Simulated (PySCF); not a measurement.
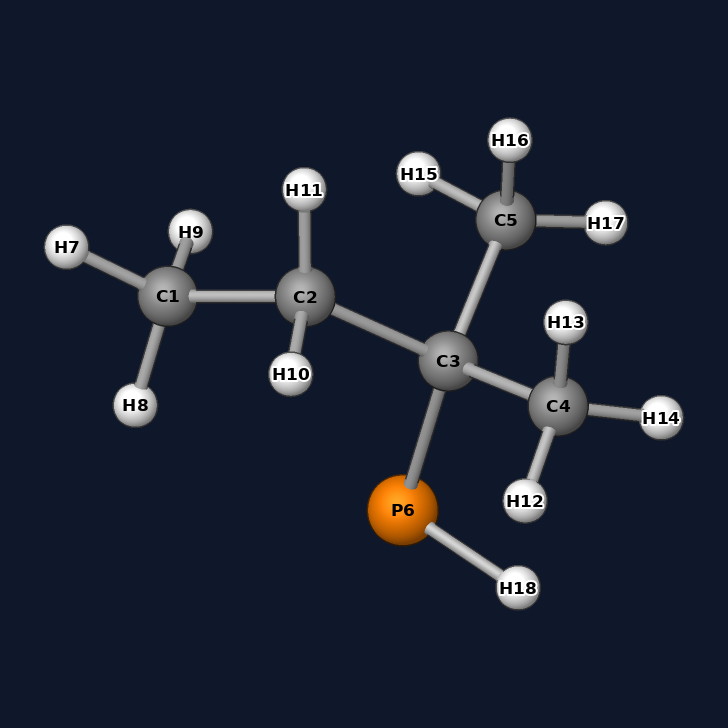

The questions are on isotropic NMR shieldings of the C atoms. Charge −1, singlet. Geometry: a frame of a GFN2-xTB molecular-dynamics simulation, not a minimum. Level of theory: GIAO PBE0/pcSseg-1 NMR shielding, non-relativistic, gas phase (PySCF 2.14.0).

List the isotropic NMR shieldings of the C atoms.

```csv
atom,σ (ppm)
C1,169.1
C2,143.7
C3,143.9
C4,152.0
C5,139.5
```

The PBE0/pcSseg-1 NMR shielding run behind this (18 atoms in its input) took 57 s of wall time on one thread (processor not recorded).
